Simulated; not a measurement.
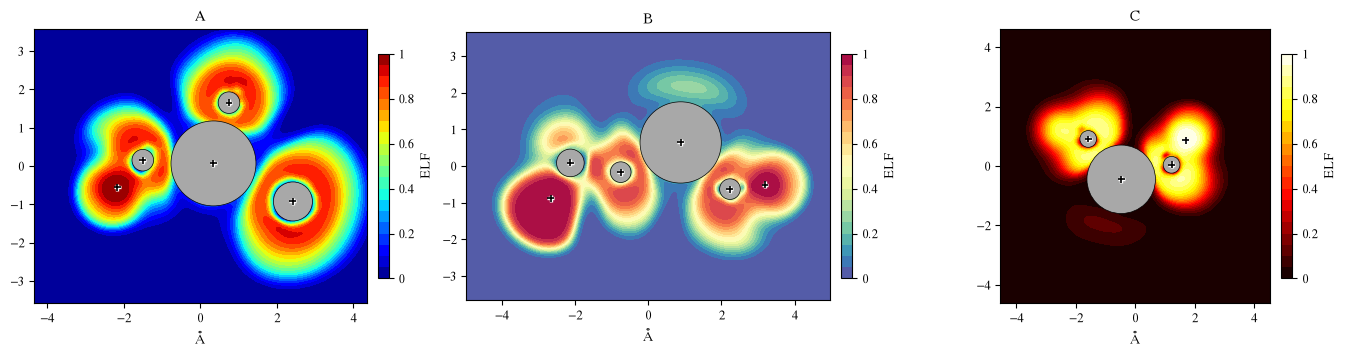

The electron localisation function of 3 systems, each on a plane through atoms (crosses mark nuclei in the plane; grey discs cover the cores).

Theory: isolated molecule in a Gaussian basis; Kohn-Sham density functional theory, functional PBE0.

System 1: H$_{4}$O$_{2}$S$_{2}$Ti, the plane of atoms O1, Ti5 and O2. Geometry: PBE0-D4/def2-SVP.

```csv
atom,x (Å),y (Å),z (Å)
O,-0.3499,1.0633,-1.2195
O,1.8672,-0.3934,0.0349
S,-1.1397,-1.8676,0.0759
S,-0.1314,1.0041,2.1491
Ti,0.1662,0.0193,0.1052
H,0.0956,1.5776,-1.8996
H,2.4274,-1.1676,0.1462
H,-1.4530,-1.6440,-1.2225
H,-1.3939,1.3622,1.8131
```

System 2: CH$_{4}$MoO$_{2}$S$_{2}$ (SMILES C[O][Mo]([OH])(=[S])=[S]), the plane of atoms O3, Mo2 and O4. Geometry: PBE0-D4/def2-SVP; core potentials replace the inner electrons of Mo.

```xyz
10

C    -0.1295   -2.0212   -0.1906
Mo   -0.0527    1.0105    0.2263
O     0.1754   -0.6785   -0.4275
O     0.7760    2.2428   -0.8814
S    -2.1204    1.4121    0.3723
S     0.7521    1.1028    2.1765
H    -1.2222   -2.1691   -0.1784
H     0.3088   -2.6294   -0.9968
H     0.2913   -2.3441    0.7763
H     0.8095    3.2038   -0.8115
```

System 3: Cl$_{3}$HMoO$_{2}$ (SMILES [O]=[Mo]([OH])([Cl])([Cl])[Cl]), the plane of atoms O5, Mo4 and O6. Geometry: PBE0-D4/def2-SVP; core potentials replace the inner electrons of Mo.

```xyz
7

Cl    0.0039   -1.6098   -1.6066
Cl   -0.5490    1.4543   -1.8997
Cl    0.7684    1.9161    0.9025
Mo   -0.2607    0.0930   -0.0697
O    -1.7887    0.0111    0.5117
O     0.6556   -0.9658    1.1342
H     1.5900   -1.2115    1.1801
```

Q: Which map belongs to which system?

A: Panel A is system 3, Cl$_{3}$HMoO$_{2}$: the plane holds Cl, Mo, O and H. Mo–O (1.64 Å): the ELF peaks at about 0.80 in the valence shell of O, 0.5 Å from its nucleus, and drops to about 0.45 between the two atoms. Panel B is system 2, CH$_{4}$MoO$_{2}$S$_{2}$: the plane holds C, Mo, O and H. C–O (1.40 Å): the ELF peaks at about 0.90 between the atoms; a shared but strongly polarised pair. Panel C is system 1, H$_{4}$O$_{2}$S$_{2}$Ti: the plane holds O, Ti and H. Ti–O (1.75 Å): the ELF peaks at about 0.85 in the valence shell of O, 0.5 Å from its nucleus, and is about 0.25 at the midpoint.

Timing: 3 timed runs behind this (inputs of 7 to 10 atoms) took 4.5 to 13 s of wall time each, on 2 threads of various AMD EPYC and Intel Xeon processors. Launch command of the longest: `dft run input.yaml --threads 2 --pin off --max-ram 5220MiB --events-out events.jsonl --progress --plain --runs-dir runs`. The hosts were shared, and the program was a development build.
